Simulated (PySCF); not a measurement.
C4H10F2SSi (SMILES FC(F)CCSC[SiH3])

```xyz
18

F    -3.3432    0.7814   -0.2421
C    -2.5673   -0.3300   -0.2133
F    -3.3585   -1.3277    0.2542
C    -1.3655   -0.1246    0.6954
C    -0.3427    0.8013    0.0529
S     0.3698    0.1245   -1.4832
C     1.3685   -1.2747   -0.8731
Si    2.7583   -0.7904    0.3434
H    -2.2891   -0.5739   -1.2500
H    -1.7155    0.3060    1.6366
H    -0.9293   -1.1027    0.9057
H     0.4733    1.0163    0.7411
H    -0.8137    1.7371   -0.2489
H     1.7972   -1.6865   -1.7853
H     0.6896   -2.0251   -0.4693
H     3.3886    0.4348   -0.1392
H     2.1798   -0.5757    1.6740
H     3.6910   -1.9132    0.3893
```

Geometry: GFN2-xTB.

Level of theory: PySCF 2.14.0, PBE0/pcSseg-1, SCF density, gas phase, non-relativistic.

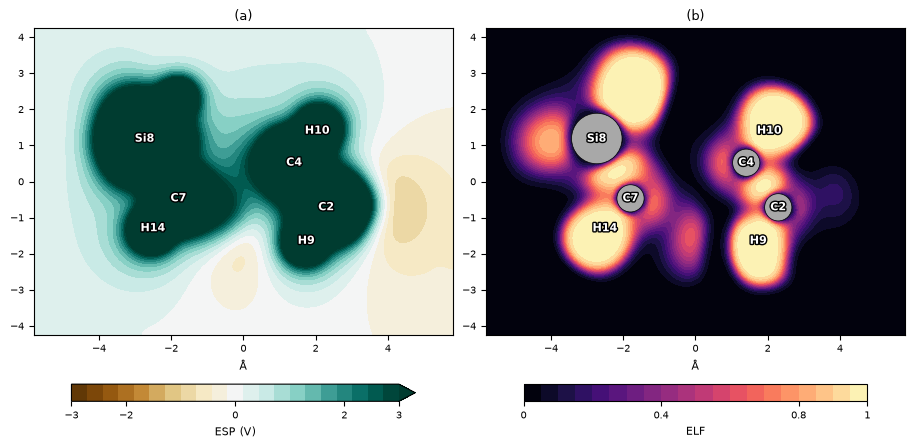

Figure 1. (a) electrostatic potential; (b) electron localisation function on the plane of atoms C2, C4 and H10. Grey discs cover the atomic cores in the ELF map.

### Read the bonding off the picture.

The plane passes through C, Si and H nuclei.
C–C (1.52 Å): the ELF peaks at about 0.95 between the atoms (localised, covalent bonding).
C–Si (1.91 Å): the ELF peaks at about 0.95 between the atoms; a shared electron pair.
C–H (1.09 Å): the ELF climbs to about 1 towards the hydrogen, as it does in any bond to H; an ordinary covalent bond to hydrogen.
In this plane, outside the dense part of the molecule, the potential is most negative (−0.9 V) near F1, which lies off the plane.

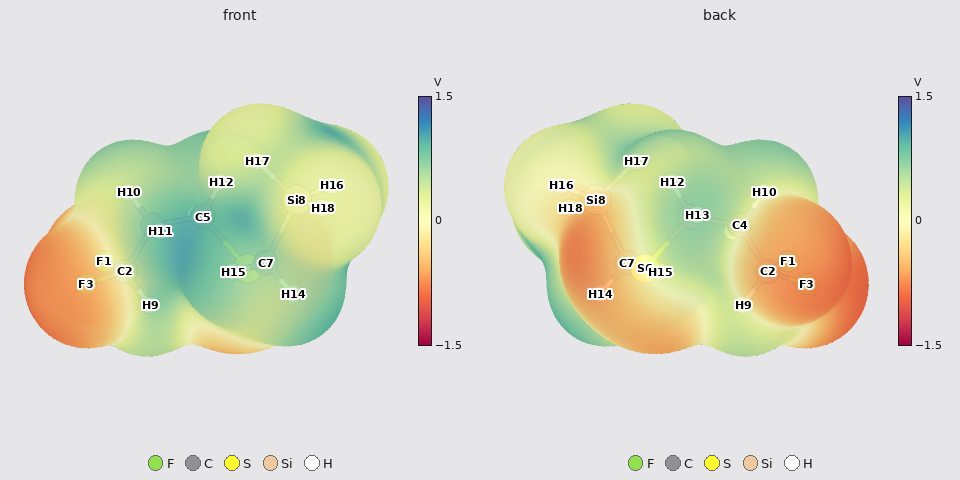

Figure 2. The molecular electrostatic potential painted on the density surface at 0.001 e/bohr³, seen from the front and from behind; red is negative and blue positive.

### Describe the electrostatic potential map.

The most negative region (about −0.9 V) lies over F1 and F3, the most positive (about +1.0 V) over Si8, H11 and H15.

### What dipole moment does the calculation give?

Its dipole moment is 2.72 D.

Time and hardware: the PBE0/pcSseg-1 NMR shielding run behind this (18 atoms in its input) needed 46 s of wall time on one thread of Arm Neoverse V1, with a peak memory of 0.92 GiB. The host was shared, so the time is rough.
